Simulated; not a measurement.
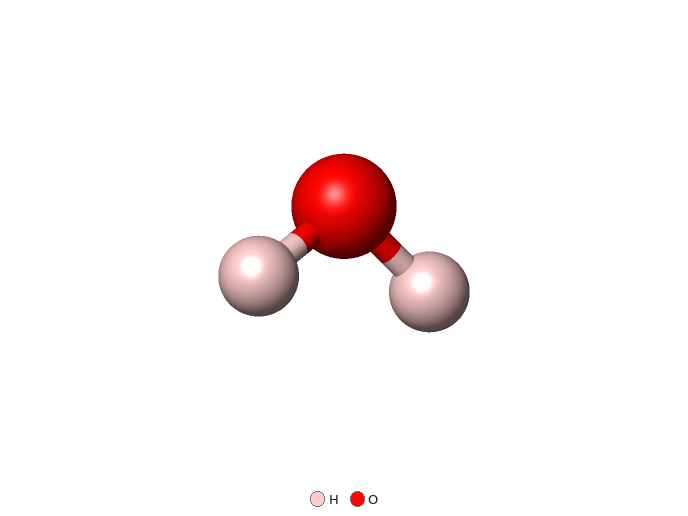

Figure made from data computed with an electronic-structure code.

A ball-and-stick model of a molecule.

What does the picture show?

The molecule is H₂O. The point group is C2v. Coordination: 1 O bent.

A run of the PBE0-D4/def2-TZVP relaxation behind this (3 atoms in its input) took 0.5 s (wall time) on 8 threads of Arm Neoverse V1. The host was shared, so the time is rough. The program was a development build.
